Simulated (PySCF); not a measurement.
# CH3F3Si: NMR shifts at several levels of theory

Aim: compute the NMR shifts of CH3F3Si (`FC(F)(F)[SiH3]`) at several levels, and see how far they spread and what each costs.

Programs: PySCF 2.14.0, with density-fitted response routines of our own. Each step states its level of theory. These are calculated values for one molecule in the gas phase, unless marked as measured. Atoms are numbered from 0 throughout.

## 1. The starting structure

8 atoms, charge 0, multiplicity 1; geometry from: GFN2-xTB. The atoms were then displaced at random by about 0.01 Å, so the start is not that level's minimum.

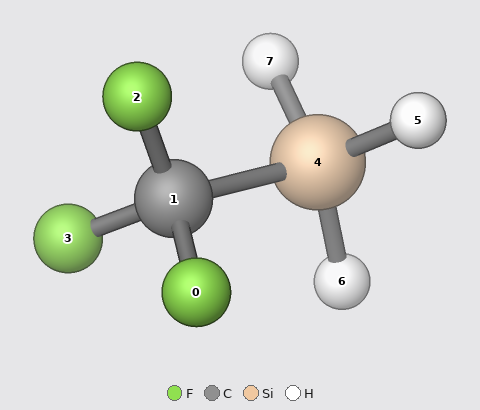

The starting geometry (fluorine green, carbon grey, silicon light orange, hydrogen white), atoms numbered; sticks join atoms by distance.

## 2. Relaxing the molecule at PBE0-D3(BJ)/def2-SVP

The job: settings as JSON, then the geometry in Å.

```
{"job": {"xc": "PBE0", "basis": "def2-SVP", "d3": "d3bj", "grid": 1, "shake": 0.01, "kind": "geom"}, "charge": 0, "multiplicity": 1}
F      1.551530    -0.235520    -1.105440
C      0.905510    -0.052670     0.074820
F      1.426490     1.056620     0.621660
F      1.341700    -1.077780     0.845550
Si    -1.029340     0.051310    -0.105340
H     -1.260300     1.219950    -0.954120
H     -1.396550    -1.215740    -0.698160
H     -1.483900     0.234700     1.268550
```

Started as:

```sh
$ OMP_NUM_THREADS=1 python probes_run.py task.json out
```

One launch serves the whole session: the jobs run in the order shown.

Standard output:

```text
step   0  E = -628.11888323  max force = 0.026296
step   1  E = -628.12141099  max force = 0.014705
step   2  E = -628.12225665  max force = 0.004761
step   3  E = -628.12266416  max force = 0.003762
step   4  E = -628.12279837  max force = 0.001929
step   5  E = -628.12280954  max force = 0.000689
step   6  E = -628.12281604  max force = 0.000549
step   7  E = -628.12282156  max force = 0.001105
step   8  E = -628.12283162  max force = 0.001907
step   9  E = -628.12284083  max force = 0.001727
step  10  E = -628.12284997  max force = 0.000665
step  11  E = -628.12285480  max force = 0.000253
optimisation converged
```

It took 23 s on 1 thread of Arm Neoverse V2, shared host; peak memory 0.37 GiB.

The steps of the relaxation:

```tsv
step	energy from step 0 (eV)	largest force component (eV/Å)
0	0.0000	1.3522
1	-0.0688	0.7562
2	-0.0918	0.2448
3	-0.1029	0.1934
4	-0.1065	0.0992
5	-0.1068	0.0354
6	-0.1070	0.0282
7	-0.1072	0.0568
8	-0.1074	0.0981
9	-0.1077	0.0888
10	-0.1079	0.0342
11	-0.1081	0.0130
```

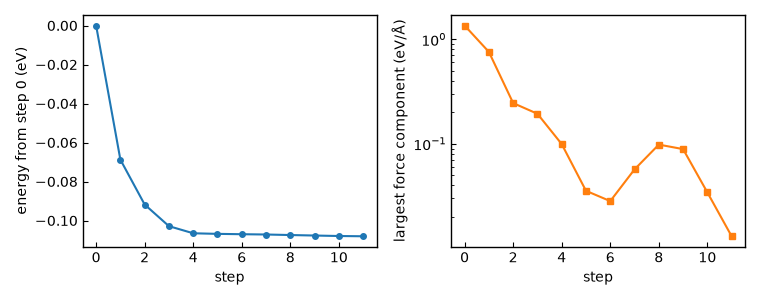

Energy and force, step by step.

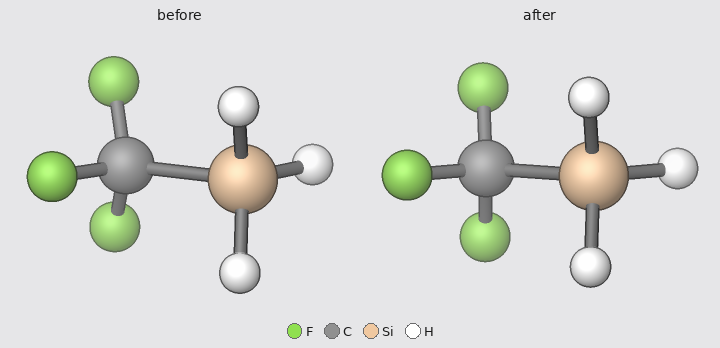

Before and after, at one scale.

Distances of close pairs at the start and the end, largest changes first:

```tsv
bond	before (Å)	after (Å)	change (Å)
Si4–H6	1.446	1.488	+0.042
Si4–H7	1.459	1.488	+0.029
Si4–H5	1.463	1.488	+0.025
F0–C1	1.358	1.341	-0.016
C1–Si4	1.946	1.932	-0.014
C1–F3	1.355	1.341	-0.013
C1–F2	1.342	1.341	-0.001
```

The final coordinates are the input of the step that follows.

```tsv
at the end point	value
point group (found at 0.08 Å tolerance)	C3v
rotational constants (GHz, main isotopes)	5.337, 2.941, 2.940
dipole moment (D)	1.94
```

## 3. Shielding tensors: PBE0/pcSseg-2

The job: settings as JSON, then the geometry in Å.

```
{"job": {"kind": "nmr", "xc": "PBE0", "basis": "pcSseg-2", "pop": false}, "charge": 0, "multiplicity": 1}
F      1.415657    -0.235402    -1.271938
C      0.948144    -0.126120    -0.019377
F      1.586456     0.903880     0.554095
F      1.311069    -1.236358     0.639985
Si    -0.967560     0.124068     0.006106
H     -1.267480     1.377603    -0.737399
H     -1.587033    -1.055895    -0.655486
H     -1.389816     0.226947     1.429282
```

Level: GIAO PBE0/pcSseg-2 NMR shielding, non-relativistic, gas phase.

Standard output:

```text
coarse grid: 7832 points
cycle   1  E = -628.5233578318  dE =  5.384e-01  |g| = 8.360e-01  |ddm| = 1.935e+00
cycle   2  E = -628.3927410739  dE =  1.306e-01  |g| = 1.275e+00  |ddm| = 7.457e-01
cycle   3  E = -628.6324477761  dE = -2.397e-01  |g| = 3.018e-02  |ddm| = 4.576e-01
cycle   4  E = -628.6325650603  dE = -1.173e-04  |g| = 1.019e-02  |ddm| = 2.011e-02
cycle   5  E = -628.6325769869  dE = -1.193e-05  |g| = 1.818e-03  |ddm| = 5.108e-03
cycle   6  E = -628.6325775869  dE = -6.000e-07  |g| = 6.379e-04  |ddm| = 1.628e-03
final grid: 74064 points
cycle   7  E = -628.6338037205  dE = -6.602e-05  |g| = 4.187e-03  |ddm| = 2.182e-02
cycle   8  E = -628.6338014365  dE =  2.284e-06  |g| = 5.798e-03  |ddm| = 4.011e-03
cycle   9  E = -628.6338066316  dE = -5.195e-06  |g| = 2.856e-04  |ddm| = 2.135e-03
cycle  10  E = -628.6338066398  dE = -8.195e-09  |g| = 1.359e-04  |ddm| = 2.123e-04
cycle  11  E = -628.6338066429  dE = -3.158e-09  |g| = 4.413e-05  |ddm| = 1.015e-04
cycle  12  E = -628.6338066432  dE = -2.633e-10  |g| = 1.522e-05  |ddm| = 2.182e-05
converged SCF energy = -628.6338066432

GIAO shielding tensors (ppm)
atom      isotropic    diamagn.    paramagn.     s11        s22        s33       span
  0 F      242.217     468.374    -226.156    144.374    256.278    326.000    181.626
  1 C       45.719     241.419    -195.700     44.587     44.701     47.869      3.282
  2 F      242.366     468.410    -226.044    144.803    256.780    325.515    180.712
  3 F      242.299     468.392    -226.093    144.504    256.404    325.990    181.486
  4 Si     412.639     878.276    -465.637    400.466    400.502    436.949     36.484
  5 H       27.158      28.508      -1.351     24.348     25.525     31.601      7.253
  6 H       27.159      28.506      -1.347     24.349     25.520     31.607      7.257
  7 H       27.157      28.511      -1.354     24.348     25.522     31.601      7.253
```

Run time: 16 s. Hardware: 1 thread of Arm Neoverse V2, shared host; peak memory 0.99 GiB.

Shifts follow as δ = σ(reference) − σ, with reference shieldings (ppm) from runs at the same level and on the same kind of geometry: ¹H TMS 31.25, ¹³C TMS 184.1, ²⁹Si TMS 341.3, ¹⁹F CFCl3 175.8. The references are single molecules in the gas phase, so shifts against H2O, NH3, PH3, H3PO4 or CFCl3 are not on the usual liquid scales and can be off by tens of ppm. Atoms listed in one row are averaged.

```tsv
atoms	environment	σ (ppm)	δ (ppm)
C1	CF3 carbon	45.7	138.4
H5, H6, H7	hydrogen on a silicon bonded to C	27.16	4.09
F0, F2, F3	fluorine of a CF3 group	242.3	-66.5
Si4	silicon bonded to C, 3 H	412.6	-71.4
```

## 4. NMR shieldings: mPW1PW91/pcSseg-2

The job, as its differences from that of step 3:

```diff
@@ -1,2 +1,2 @@
-{"job": {"kind": "nmr", "xc": "PBE0", "basis": "pcSseg-2", "pop": false}, "charge": 0, "multiplicity": 1}
+{"job": {"kind": "nmr", "xc": "mPW1PW91", "basis": "pcSseg-2", "pop": false}, "charge": 0, "multiplicity": 1}
 F      1.415657    -0.235402    -1.271938
```

Method: GIAO mPW1PW91/pcSseg-2 NMR shielding, non-relativistic, gas phase.

Standard output:

```text
coarse grid: 7832 points
cycle   1  E = -628.9025907583  dE =  5.396e-01  |g| = 8.581e-01  |ddm| = 1.933e+00
cycle   2  E = -628.7655126782  dE =  1.371e-01  |g| = 1.308e+00  |ddm| = 7.593e-01
cycle   3  E = -629.0165965320  dE = -2.511e-01  |g| = 2.905e-02  |ddm| = 4.672e-01
cycle   4  E = -629.0167133151  dE = -1.168e-04  |g| = 9.614e-03  |ddm| = 2.048e-02
cycle   5  E = -629.0167245642  dE = -1.125e-05  |g| = 1.243e-03  |ddm| = 4.937e-03
cycle   6  E = -629.0167247950  dE = -2.307e-07  |g| = 5.989e-04  |ddm| = 1.208e-03
final grid: 74064 points
cycle   7  E = -629.0155408519  dE = -5.741e-05  |g| = 3.134e-03  |ddm| = 2.214e-02
cycle   8  E = -629.0155396619  dE =  1.190e-06  |g| = 4.316e-03  |ddm| = 2.910e-03
cycle   9  E = -629.0155424105  dE = -2.749e-06  |g| = 1.881e-04  |ddm| = 1.535e-03
cycle  10  E = -629.0155424145  dE = -4.064e-09  |g| = 1.111e-04  |ddm| = 1.849e-04
cycle  11  E = -629.0155424165  dE = -1.973e-09  |g| = 4.255e-05  |ddm| = 7.646e-05
cycle  12  E = -629.0155424167  dE = -2.394e-10  |g| = 1.075e-05  |ddm| = 1.892e-05
converged SCF energy = -629.0155424167

GIAO shielding tensors (ppm)
atom      isotropic    diamagn.    paramagn.     s11        s22        s33       span
  0 F      243.572     468.483    -224.911    145.664    258.012    327.042    181.378
  1 C       45.032     241.446    -196.414     43.793     43.907     47.397      3.604
  2 F      243.722     468.520    -224.798    146.094    258.516    326.556    180.463
  3 F      243.653     468.501    -224.848    145.790    258.138    327.031    181.241
  4 Si     410.648     878.380    -467.733    398.782    398.818    434.342     35.560
  5 H       27.224      28.586      -1.362     24.426     25.603     31.644      7.218
  6 H       27.225      28.584      -1.358     24.428     25.598     31.650      7.222
  7 H       27.223      28.589      -1.366     24.426     25.600     31.644      7.219
```

It took 16 s on 1 thread of Arm Neoverse V2, shared host; peak memory 0.99 GiB.

Key values: δ C1 138.5, F0 -66.5, Si4 -70.6, H5 4.07 ppm (means over like atoms).

## 5. Shielding tensors: WP04/pcSseg-2

The job, as its differences from that of step 4:

```diff
@@ -1,2 +1,2 @@
-{"job": {"kind": "nmr", "xc": "mPW1PW91", "basis": "pcSseg-2", "pop": false}, "charge": 0, "multiplicity": 1}
+{"job": {"kind": "nmr", "xc": "WP04", "basis": "pcSseg-2", "pop": false}, "charge": 0, "multiplicity": 1}
 F      1.415657    -0.235402    -1.271938
```

Method: GIAO WP04/pcSseg-2 NMR shielding, non-relativistic, gas phase.

Standard output:

```text
coarse grid: 7832 points
cycle   1  E = -638.1094741530  dE =  5.572e-01  |g| = 1.277e+00  |ddm| = 1.943e+00
cycle   2  E = -637.6853737658  dE =  4.241e-01  |g| = 2.126e+00  |ddm| = 1.126e+00
cycle   3  E = -638.3280302104  dE = -6.427e-01  |g| = 1.033e-01  |ddm| = 7.733e-01
cycle   4  E = -638.3297782920  dE = -1.748e-03  |g| = 4.498e-02  |ddm| = 8.648e-02
cycle   5  E = -638.3302234058  dE = -4.451e-04  |g| = 7.762e-03  |ddm| = 3.404e-02
cycle   6  E = -638.3302326852  dE = -9.279e-06  |g| = 1.292e-03  |ddm| = 4.832e-03
final grid: 74064 points
cycle   7  E = -638.3257769075  dE = -8.525e-05  |g| = 6.290e-03  |ddm| = 2.668e-02
cycle   8  E = -638.3257680966  dE =  8.811e-06  |g| = 1.007e-02  |ddm| = 5.694e-03
cycle   9  E = -638.3257826199  dE = -1.452e-05  |g| = 2.999e-04  |ddm| = 3.415e-03
cycle  10  E = -638.3257826264  dE = -6.468e-09  |g| = 1.687e-04  |ddm| = 1.840e-04
cycle  11  E = -638.3257826297  dE = -3.310e-09  |g| = 8.152e-05  |ddm| = 9.577e-05
cycle  12  E = -638.3257826306  dE = -9.023e-10  |g| = 1.360e-05  |ddm| = 3.145e-05
converged SCF energy = -638.3257826306

GIAO shielding tensors (ppm)
atom      isotropic    diamagn.    paramagn.     s11        s22        s33       span
  0 F      247.801     471.690    -223.889    146.214    260.075    337.113    190.900
  1 C       28.521     242.902    -214.381     26.078     26.206     33.280      7.202
  2 F      247.967     471.721    -223.754    146.687    260.585    336.630    189.943
  3 F      247.868     471.708    -223.840    146.331    260.182    337.091    190.760
  4 Si     392.581     879.886    -487.305    384.318    384.362    409.062     24.745
  5 H       27.978      29.262      -1.284     25.324     26.447     32.164      6.840
  6 H       27.979      29.258      -1.279     25.326     26.442     32.169      6.843
  7 H       27.977      29.267      -1.289     25.324     26.444     32.164      6.840
```

It took 16 s on 1 thread of Arm Neoverse V2, shared host; peak memory 0.99 GiB.

This run: δ C1 143.6, F0 -70.5, Si4 -64.6, H5 3.63 ppm (means over like atoms).

## 6. Nuclear shieldings: B97-2/pcSseg-2

The job, as its differences from that of step 5:

```diff
@@ -1,2 +1,2 @@
-{"job": {"kind": "nmr", "xc": "WP04", "basis": "pcSseg-2", "pop": false}, "charge": 0, "multiplicity": 1}
+{"job": {"kind": "nmr", "xc": "B97-2", "basis": "pcSseg-2", "pop": false}, "charge": 0, "multiplicity": 1}
 F      1.415657    -0.235402    -1.271938
```

With the program's defaults for keys left out, this is: GIAO B97-2/pcSseg-2 NMR shielding, non-relativistic, gas phase.

Standard output:

```text
coarse grid: 7832 points
cycle   1  E = -628.8798575106  dE =  5.369e-01  |g| = 8.851e-01  |ddm| = 1.938e+00
cycle   2  E = -628.7183895983  dE =  1.615e-01  |g| = 1.382e+00  |ddm| = 7.907e-01
cycle   3  E = -628.9996919448  dE = -2.813e-01  |g| = 2.733e-02  |ddm| = 4.955e-01
cycle   4  E = -628.9998089380  dE = -1.170e-04  |g| = 9.155e-03  |ddm| = 2.161e-02
cycle   5  E = -628.9998229708  dE = -1.403e-05  |g| = 1.815e-03  |ddm| = 6.483e-03
cycle   6  E = -628.9998235319  dE = -5.611e-07  |g| = 6.977e-04  |ddm| = 1.607e-03
final grid: 74064 points
cycle   7  E = -628.9942111139  dE = -7.127e-05  |g| = 9.430e-03  |ddm| = 2.818e-02
cycle   8  E = -628.9942035128  dE =  7.601e-06  |g| = 1.170e-02  |ddm| = 7.278e-03
cycle   9  E = -628.9942215289  dE = -1.802e-05  |g| = 1.132e-03  |ddm| = 4.265e-03
cycle  10  E = -628.9942217221  dE = -1.932e-07  |g| = 2.930e-04  |ddm| = 6.587e-04
cycle  11  E = -628.9942217395  dE = -1.739e-08  |g| = 5.150e-05  |ddm| = 2.048e-04
cycle  12  E = -628.9942217397  dE = -2.478e-10  |g| = 2.616e-05  |ddm| = 2.750e-05
converged SCF energy = -628.9942217397

GIAO shielding tensors (ppm)
atom      isotropic    diamagn.    paramagn.     s11        s22        s33       span
  0 F      245.263     468.892    -223.629    148.816    258.466    328.507    179.691
  1 C       46.537     241.650    -195.114     45.427     45.539     48.644      3.217
  2 F      245.408     468.930    -223.521    149.240    258.957    328.028    178.788
  3 F      245.339     468.911    -223.572    148.937    258.586    328.493    179.556
  4 Si     417.316     878.527    -461.211    406.122    406.155    439.670     33.548
  5 H       27.348      28.763      -1.415     24.578     25.742     31.725      7.147
  6 H       27.349      28.760      -1.411     24.579     25.737     31.730      7.151
  7 H       27.347      28.766      -1.419     24.577     25.739     31.725      7.147
```

Run time: 16 s. Hardware: 1 thread of Arm Neoverse V2, shared host; peak memory 0.99 GiB.

Key values: δ C1 136.9, F0 -67.9, Si4 -69.7, H5 4.01 ppm (means over like atoms).

## 7. Shielding tensors: BHandHLYP/pcSseg-2

The job, as its differences from that of step 6:

```diff
@@ -1,2 +1,2 @@
-{"job": {"kind": "nmr", "xc": "B97-2", "basis": "pcSseg-2", "pop": false}, "charge": 0, "multiplicity": 1}
+{"job": {"kind": "nmr", "xc": "BHandHLYP", "basis": "pcSseg-2", "pop": false}, "charge": 0, "multiplicity": 1}
 F      1.415657    -0.235402    -1.271938
```

With the program's defaults for keys left out, this is: GIAO BHandHLYP/pcSseg-2 NMR shielding, non-relativistic, gas phase.

Standard output:

```text
coarse grid: 7832 points
cycle   1  E = -628.8213156278  dE =  5.494e-01  |g| = 8.851e-01  |ddm| = 1.901e+00
cycle   2  E = -628.7982106757  dE =  2.310e-02  |g| = 1.033e+00  |ddm| = 6.937e-01
cycle   3  E = -628.9542070844  dE = -1.560e-01  |g| = 3.719e-02  |ddm| = 3.631e-01
cycle   4  E = -628.9545122955  dE = -3.052e-04  |g| = 1.705e-02  |ddm| = 3.874e-02
cycle   5  E = -628.9545629762  dE = -5.068e-05  |g| = 2.920e-03  |ddm| = 1.163e-02
cycle   6  E = -628.9545650604  dE = -2.084e-06  |g| = 7.111e-04  |ddm| = 2.853e-03
final grid: 74064 points
cycle   7  E = -628.9518632191  dE = -1.987e-05  |g| = 2.571e-03  |ddm| = 1.196e-02
cycle   8  E = -628.9518632589  dE = -3.986e-08  |g| = 2.496e-03  |ddm| = 1.854e-03
cycle   9  E = -628.9518640563  dE = -7.973e-07  |g| = 2.020e-04  |ddm| = 8.423e-04
cycle  10  E = -628.9518640617  dE = -5.459e-09  |g| = 7.920e-05  |ddm| = 1.322e-04
cycle  11  E = -628.9518640627  dE = -9.924e-10  |g| = 9.697e-06  |ddm| = 4.307e-05
converged SCF energy = -628.9518640627

GIAO shielding tensors (ppm)
atom      isotropic    diamagn.    paramagn.     s11        s22        s33       span
  0 F      261.124     468.813    -207.689    159.850    278.894    344.627    184.777
  1 C       51.295     240.301    -189.006     48.195     48.311     57.378      9.183
  2 F      261.271     468.846    -207.574    160.266    279.366    344.181    183.915
  3 F      261.199     468.830    -207.631    159.976    279.003    344.617    184.640
  4 Si     414.086     876.572    -462.487    403.118    403.156    435.983     32.865
  5 H       27.450      28.465      -1.015     24.630     25.793     31.927      7.296
  6 H       27.451      28.462      -1.011     24.632     25.788     31.932      7.300
  7 H       27.449      28.467      -1.019     24.630     25.790     31.927      7.297
```

It took 17 s on 1 thread of Arm Neoverse V2, shared host; peak memory 0.99 GiB.

Key values: δ C1 133.0, F0 -59.2, Si4 -68.3, H5 4.00 ppm (means over like atoms).

## 8. Shielding tensors: CAM-B3LYP/pcSseg-2

The job, as its differences from that of step 7:

```diff
@@ -1,2 +1,2 @@
-{"job": {"kind": "nmr", "xc": "BHandHLYP", "basis": "pcSseg-2", "pop": false}, "charge": 0, "multiplicity": 1}
+{"job": {"kind": "nmr", "xc": "CAM-B3LYP", "basis": "pcSseg-2", "pop": false}, "charge": 0, "multiplicity": 1}
 F      1.415657    -0.235402    -1.271938
```

With the program's defaults for keys left out, this is: GIAO CAM-B3LYP/pcSseg-2 NMR shielding, non-relativistic, gas phase.

Standard output:

```text
coarse grid: 7832 points
cycle   1  E = -628.8756312913  dE =  5.541e-01  |g| = 9.305e-01  |ddm| = 1.899e+00
cycle   2  E = -628.8014116446  dE =  7.422e-02  |g| = 1.237e+00  |ddm| = 7.659e-01
cycle   3  E = -629.0183633990  dE = -2.170e-01  |g| = 4.118e-02  |ddm| = 4.142e-01
cycle   4  E = -629.0186524204  dE = -2.890e-04  |g| = 1.804e-02  |ddm| = 3.796e-02
cycle   5  E = -629.0187050893  dE = -5.267e-05  |g| = 3.603e-03  |ddm| = 1.265e-02
cycle   6  E = -629.0187083051  dE = -3.216e-06  |g| = 8.722e-04  |ddm| = 3.528e-03
final grid: 74064 points
cycle   7  E = -629.0142748429  dE = -3.640e-05  |g| = 3.620e-03  |ddm| = 1.560e-02
cycle   8  E = -629.0142743838  dE =  4.591e-07  |g| = 4.054e-03  |ddm| = 2.624e-03
cycle   9  E = -629.0142764518  dE = -2.068e-06  |g| = 2.869e-04  |ddm| = 1.304e-03
cycle  10  E = -629.0142764621  dE = -1.030e-08  |g| = 1.120e-04  |ddm| = 1.814e-04
cycle  11  E = -629.0142764640  dE = -1.913e-09  |g| = 1.687e-05  |ddm| = 6.031e-05
cycle  12  E = -629.0142764641  dE = -5.230e-11  |g| = 6.439e-06  |ddm| = 1.211e-05
converged SCF energy = -629.0142764641

GIAO shielding tensors (ppm)
atom      isotropic    diamagn.    paramagn.     s11        s22        s33       span
  0 F      245.395     469.040    -223.645    144.273    262.203    329.708    185.434
  1 C       42.320     240.754    -198.434     40.868     40.984     45.109      4.241
  2 F      245.538     469.072    -223.535    144.698    262.686    329.229    184.531
  3 F      245.475     469.057    -223.582    144.408    262.324    329.694    185.285
  4 Si     401.158     877.468    -476.310    387.923    387.959    427.590     39.667
  5 H       27.265      28.367      -1.102     24.478     25.643     31.673      7.195
  6 H       27.265      28.365      -1.099     24.480     25.638     31.679      7.199
  7 H       27.264      28.369      -1.105     24.478     25.640     31.673      7.195
```

Run time: 24 s. Hardware: 1 thread of Arm Neoverse V2, shared host; peak memory 1 GiB.

In short: δ C1 140.2, F0 -59.5, Si4 -72.2, H5 4.07 ppm (means over like atoms).

## 9. NMR shieldings: wB97X-D/pcSseg-2

The job, as its differences from that of step 8:

```diff
@@ -1,2 +1,2 @@
-{"job": {"kind": "nmr", "xc": "CAM-B3LYP", "basis": "pcSseg-2", "pop": false}, "charge": 0, "multiplicity": 1}
+{"job": {"kind": "nmr", "xc": "wB97X-D", "basis": "pcSseg-2", "pop": false}, "charge": 0, "multiplicity": 1}
 F      1.415657    -0.235402    -1.271938
```

Level: GIAO wB97X-D/pcSseg-2 NMR shielding, non-relativistic, gas phase.

Standard output:

```text
coarse grid: 7832 points
cycle   1  E = -628.8364922260  dE =  5.473e-01  |g| = 9.354e-01  |ddm| = 1.909e+00
cycle   2  E = -628.8055227855  dE =  3.097e-02  |g| = 1.125e+00  |ddm| = 7.396e-01
cycle   3  E = -628.9840648882  dE = -1.785e-01  |g| = 4.235e-02  |ddm| = 3.758e-01
cycle   4  E = -628.9844476515  dE = -3.828e-04  |g| = 1.756e-02  |ddm| = 4.224e-02
cycle   5  E = -628.9845107747  dE = -6.312e-05  |g| = 3.626e-03  |ddm| = 1.523e-02
cycle   6  E = -628.9845144791  dE = -3.704e-06  |g| = 1.154e-03  |ddm| = 4.129e-03
final grid: 74064 points
cycle   7  E = -628.9888572635  dE = -1.516e-04  |g| = 1.166e-02  |ddm| = 3.093e-02
cycle   8  E = -628.9888573773  dE = -1.138e-07  |g| = 1.199e-02  |ddm| = 7.899e-03
cycle   9  E = -628.9888746672  dE = -1.729e-05  |g| = 8.226e-04  |ddm| = 3.645e-03
cycle  10  E = -628.9888747914  dE = -1.242e-07  |g| = 3.128e-04  |ddm| = 5.674e-04
cycle  11  E = -628.9888748131  dE = -2.172e-08  |g| = 4.464e-05  |ddm| = 2.565e-04
cycle  12  E = -628.9888748137  dE = -5.673e-10  |g| = 1.825e-05  |ddm| = 5.030e-05
converged SCF energy = -628.9888748137

GIAO shielding tensors (ppm)
atom      isotropic    diamagn.    paramagn.     s11        s22        s33       span
  0 F      248.081     468.072    -219.991    149.499    264.524    330.220    180.721
  1 C       46.300     241.936    -195.636     45.358     45.467     48.075      2.717
  2 F      248.235     468.107    -219.872    149.938    265.020    329.747    179.809
  3 F      248.165     468.085    -219.920    149.636    264.655    330.205    180.570
  4 Si     410.427     877.944    -467.517    397.986    398.018    435.277     37.291
  5 H       27.276      28.472      -1.196     24.475     25.640     31.713      7.238
  6 H       27.277      28.469      -1.192     24.477     25.635     31.719      7.242
  7 H       27.275      28.475      -1.200     24.475     25.637     31.714      7.239
```

It took 23 s on 1 thread of Arm Neoverse V2, shared host; peak memory 1 GiB.

This run: δ C1 138.1, F0 -61.7, Si4 -69.7, H5 4.08 ppm (means over like atoms).

[end of part 1 of 2]
